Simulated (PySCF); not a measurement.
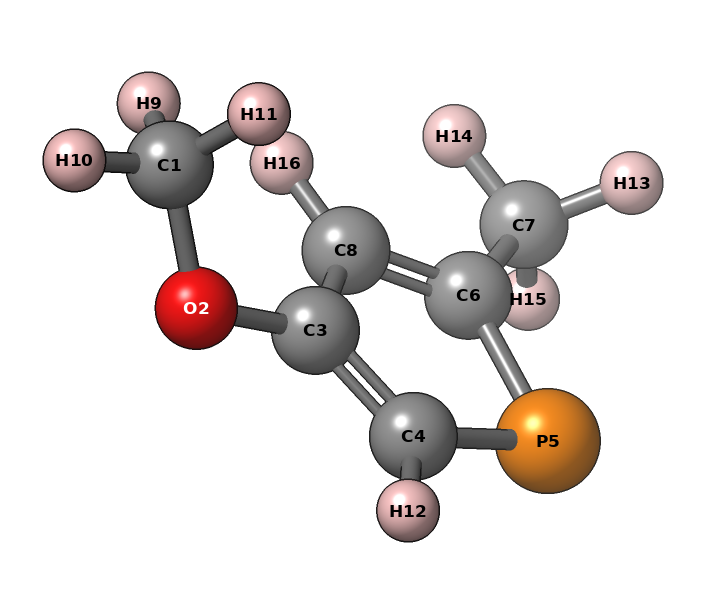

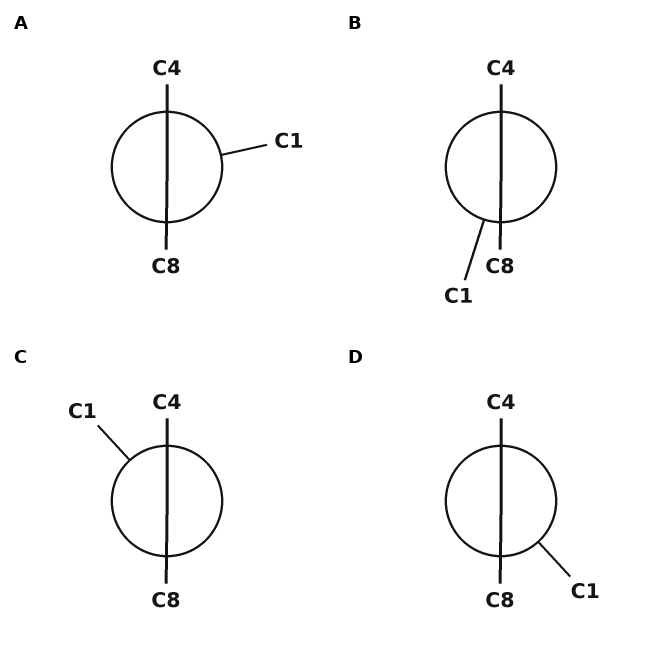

Depth is shown by fading: the farther an atom, the more it takes the colour of the background. Bonds that would overlap in a projection are set slightly apart. Charge −1, singlet. Geometry: an image of a reaction path computed with GFN2-xTB, not a minimum.

Which Newman projection shows the view along C3–O2, with C3 in front?

Answer. D. The torsion angle C4–C3–O2–C1 is 138°, anticlinal.

The PBE0/pcSseg-1 NMR shielding run behind this (16 atoms in its input) needed 25 s on one thread of Intel Xeon Platinum 8488C, with a peak memory of 0.87 GiB. The host was shared with other jobs, which can slow a run.
